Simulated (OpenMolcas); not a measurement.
**Multiconfigurational calculation for Cm⁴⁺ complex (part 2 of 2)**

The same run, continued: Cm⁴⁺ with 6 ligands (F; octahedron, 2.166 Å), embedded in Cs2NaYF6 by model potentials and point charges, whose field is part of the energies. Method: state-averaged CASSCF, active space 6 electrons in the shell 5f, basis ANO-RCC-VDZP on the metal and ANO-RCC-VDZP on the ligands, DKH2 scalar Hamiltonian, spin-orbit coupling by RASSI with atomic mean-field integrals (OpenMolcas).

**The program's output (extracts), continued**
```
--- RASSI ---
SPIN-FREE ENERGIES:
  (Shifted by EMIN (a.u.) =     -31789.5822613040)

 SF State       Relative EMIN(au)   Rel lowest level(eV)    D:o, cm**(-1)

     1             0.0000000000        0.0000000000              0.0000
     2             0.0000000000        0.0000000000              0.0000
     3             0.0000000000        0.0000000000              0.0000
     4             0.0140271184        0.3816973358           3078.5966
     5             0.0140271184        0.3816973358           3078.5966
     6             0.0140271184        0.3816973358           3078.5966
     7             0.0189327747        0.5151870459           4155.2638
     8             0.0904671945        2.4617377723          19855.2542
     9             0.0904671945        2.4617377723          19855.2542
    10             0.0904671945        2.4617377723          19855.2542
    11             0.0938860382        2.5547692478          20605.6036
    12             0.0938860382        2.5547692478          20605.6036
    13             0.0958998793        2.6095686562          21047.5907
    14             0.0958998793        2.6095686562          21047.5907
    15             0.0958998793        2.6095686562          21047.5907
    16             0.0993729429        2.7040755313          21809.8400
    17             0.0993729429        2.7040755313          21809.8400
    18             0.0993729429        2.7040755313          21809.8400
    19             0.0997174810        2.7134508918          21885.4574
    20             0.0997174810        2.7134508918          21885.4574
    21             0.1041939140        2.8352608392          22867.9209
    22             0.1041939140        2.8352608392          22867.9209
    23             0.1041939140        2.8352608392          22867.9209
    24             0.1077108448        2.9309614011          23639.7980
    25             0.1077108448        2.9309614011          23639.7980
    26             0.1077108448        2.9309614011          23639.7980
    27             0.1077860418        2.9330076162          23656.3018
    28             0.1082356642        2.9452424634          23754.9825
    29             0.1082356642        2.9452424634          23754.9825
    30             0.1159038843        3.1539053633          25437.9623
    31             0.1159038843        3.1539053633          25437.9623
    32             0.1159038843        3.1539053633          25437.9623
    33             0.1163041911        3.1647982657          25525.8195
    34             0.1163041911        3.1647982657          25525.8195
    35             0.1167038231        3.1756728065          25613.5286
    36             0.1184638655        3.2235659997          25999.8132
    37             0.1184638655        3.2235659997          25999.8132
    38             0.1184638655        3.2235659997          25999.8132
    39             0.1186977562        3.2299304895          26051.1463
    40             0.1186977562        3.2299304895          26051.1463
Eigenvalues of complex Hamiltonian:
   -----------------------------------
  (Shifted by EMIN (a.u.) =     -31789.5822613040)

 SO State       Relative EMIN(au)   Rel lowest level(eV)    D:o, cm**(-1)

     1            -0.0625553859        0.0000000000              0.0000
     2            -0.0516327594        0.2972198077           2397.2394
     3            -0.0516327593        0.2972198107           2397.2394
     4            -0.0516327593        0.2972198111           2397.2394
     5            -0.0397319630        0.6210569750           5009.1623
     6            -0.0397319631        0.6210569734           5009.1623
     7            -0.0360177319        0.7221263530           5824.3418
     8            -0.0360177319        0.7221263533           5824.3418
     9            -0.0360177318        0.7221263552           5824.3418
    10            -0.0245342924        1.0346066614           8344.6655
    11            -0.0245342923        1.0346066638           8344.6655
    12            -0.0245342923        1.0346066643           8344.6655
    13            -0.0243045572        1.0408580735           8395.0865
    14            -0.0236226829        1.0594128189           8544.7406
    15            -0.0236226829        1.0594128183           8544.7406
    16            -0.0236226829        1.0594128189           8544.7406
    17            -0.0155395058        1.2793672739          10318.7930
    18            -0.0155395058        1.2793672729          10318.7930
    19            -0.0155395058        1.2793672728          10318.7930
    20            -0.0108121706        1.4080046182          11356.3231
    21            -0.0108121706        1.4080046177          11356.3231
    22            -0.0105444687        1.4152891563          11415.0769
    23            -0.0105444688        1.4152891549          11415.0769
    24            -0.0105444687        1.4152891564          11415.0769
    25            -0.0100688224        1.4282321512          11519.4692
    26            -0.0053435157        1.5568142976          12556.5541
    27            -0.0053435157        1.5568142979          12556.5541
    28            -0.0053435156        1.5568143008          12556.5541
    29            -0.0033260350        1.6117127457          12999.3400
    30            -0.0033260350        1.6117127451          12999.3400
    31            -0.0033260350        1.6117127453          12999.3400
    32            -0.0027471652        1.6274645942          13126.3872
    33            -0.0027471652        1.6274645946          13126.3872
    34             0.0031442271        1.7877775459          14419.3983
    35             0.0031442271        1.7877775454          14419.3983
    36             0.0031442271        1.7877775450          14419.3983
    37             0.0052172487        1.8441873364          14874.3740
    38             0.0056949229        1.8571855143          14979.2114
    39             0.0056949231        1.8571855190          14979.2114
    40             0.0056949231        1.8571855200          14979.2114
    41             0.0060087751        1.8657258685          15048.0940
Weights of the five most important spin-orbit-free states for each spin-orbit state.

 SO State  Total energy (au)           Spin-free states, spin, and weights
 -------------------------------------------------------------------------------------------------------
    1        -0.062555       3 3.0  0.1151    2 3.0  0.1151    1 3.0  0.1151    8 2.0  0.0624   10 2.0  0.0624
    2        -0.051633       3 3.0  0.2184    2 3.0  0.2163    8 2.0  0.1008    4 3.0  0.0730    5 3.0  0.0725
    3        -0.051633       1 3.0  0.2170    3 3.0  0.1569   10 2.0  0.1005    6 3.0  0.0727    5 3.0  0.0703
    4        -0.051633       1 3.0  0.2177    2 3.0  0.1576    9 2.0  0.1005    6 3.0  0.0728    4 3.0  0.0700
    5        -0.039732       1 3.0  0.2589    2 3.0  0.2053    3 3.0  0.1995    6 3.0  0.1069    4 3.0  0.0356
    6        -0.039732       3 3.0  0.2430    2 3.0  0.2372    1 3.0  0.1836    5 3.0  0.0871    4 3.0  0.0752
    7        -0.036018       3 3.0  0.3219    2 3.0  0.1577    6 3.0  0.1105    4 3.0  0.1037    7 3.0  0.0637
    8        -0.036018       2 3.0  0.3203    3 3.0  0.1589    6 3.0  0.1113    5 3.0  0.1047    7 3.0  0.0637
    9        -0.036018       1 3.0  0.4163    4 3.0  0.1124    5 3.0  0.1095    2 3.0  0.0645    7 3.0  0.0637
   10        -0.024534       3 3.0  0.2693    2 3.0  0.2668    7 3.0  0.1123    4 3.0  0.1033    5 3.0  0.1008
   11        -0.024534       1 3.0  0.2676    3 3.0  0.2021    7 3.0  0.1123    6 3.0  0.1025    5 3.0  0.0963
   12        -0.024534       1 3.0  0.2685    2 3.0  0.2030    7 3.0  0.1123    6 3.0  0.1016    4 3.0  0.0955
```

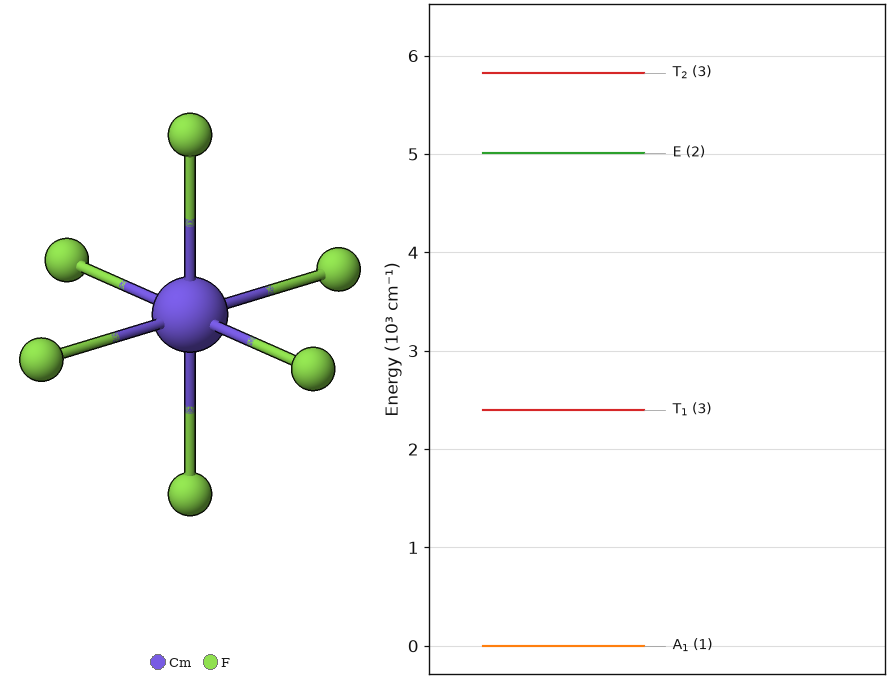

*Cm⁴⁺ (5f⁶) as a dopant in Cs₂NaYF₆, a cluster with its 6 nearest F⁻ at 2.166 Å (octahedron) embedded in model potentials and point charges; the geometry was set, not optimised, and its levels. Labels give the representation in O, Td, D4 or D3 as the site allows (double group for half-integer spin) where it could be assigned and, in brackets, the degeneracy; spin-free states, where drawn, share the zero of the spin-orbit levels.*

The ground level is A₁, non-degenerate, 58 % from states of spin multiplicity 7 (of the 140 states of multiplicity 5, 88 enter the spin-orbit step). The next level lies at 2,400 cm⁻¹ (T₁). The active orbitals hold 96 to 100 % metal character (Löwdin), and the Mulliken charge of the metal is +2.80.

**Results in brief**

```
                                 quantity                 value
                                  outcome             converged
      energy of the lowest spin-free term  −31789.58226 hartree
    energy of the lowest spin-orbit level  −31789.64482 hartree
largest spread among components of a term              0.0 cm⁻¹
                                wall time               2.8 min
                              peak memory                 1 GiB
```

**Remarks**

Without dynamic correlation the splittings between terms come out too large, often by 20 to 50 %. To bear in mind: high states of lower spin cut, order of 5f levels may be wrong; covalent bonds, ligand orbitals missing from the active space; the geometry is set by hand, with no relaxation; spin-free states above about 40,000 cm⁻¹ are left out of the spin-orbit step.

Hardware used: one thread of Arm Neoverse V1. The host was shared with other jobs.
